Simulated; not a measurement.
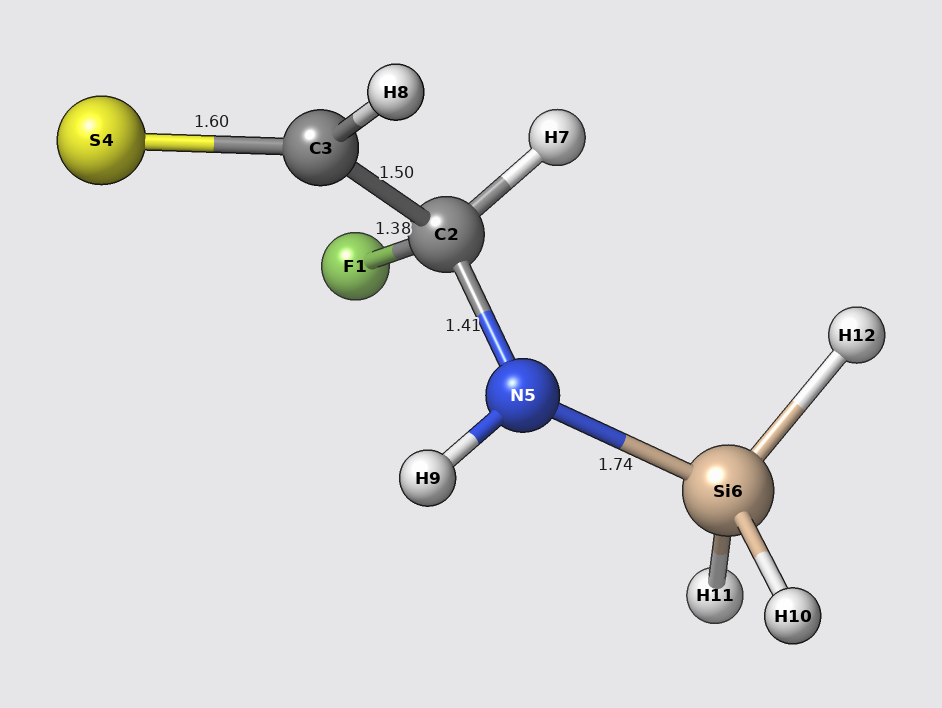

Bond lengths are marked in Å; every bond is drawn as one stick. The geometry was computed by an optimisation with PBE0-D4/def2-TZVP. No frequency run is at hand to confirm it as a minimum.

### Assign a bond order to each marked bond.

F1–C2 single; C2–C3 single; C2–N5 single; C3–S4 double; N5–Si6 single.

### Write the SMILES.

F[C@@H](C=S)N[SiH3]

Time and hardware: the PBE0-D4/def2-TZVP relaxation behind this took 56 s on one NVIDIA H100 GPU, with 2 threads of AMD EPYC 7R13. Shared host and GPU; development build.
